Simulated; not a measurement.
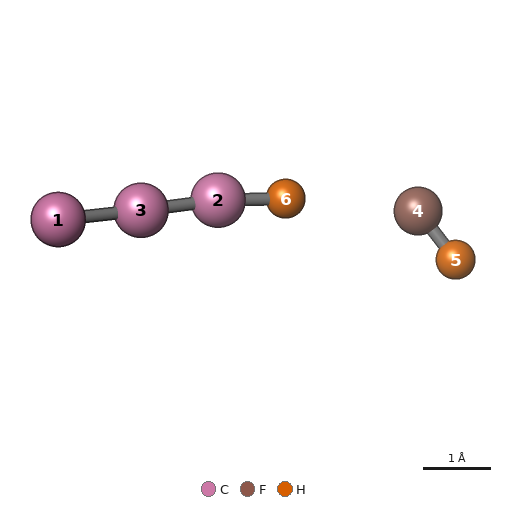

The atoms are numbered. Charge 0, doublet. Computed geometry: PBE0-D4/def2-TZVP optimisation. No frequency run is at hand to confirm it as a minimum.

Question: How are the neighbours of atom 2 arranged?

Answer: C2 has 2 neighbours (C3 at 1.24, H6 at 1.07 Å); the arrangement is linear.

Question: How are the neighbours of atom 3 arranged?

Answer: C3 has 2 neighbours (C1 at 1.33, C2 at 1.24 Å); the arrangement is linear.

Run time: the PBE0-D4/def2-TZVP run behind this (6 atoms in its input) took 3.5 min of wall time on 2 threads of Arm Neoverse V1. The host was shared, so the time is rough. The program was a development build.
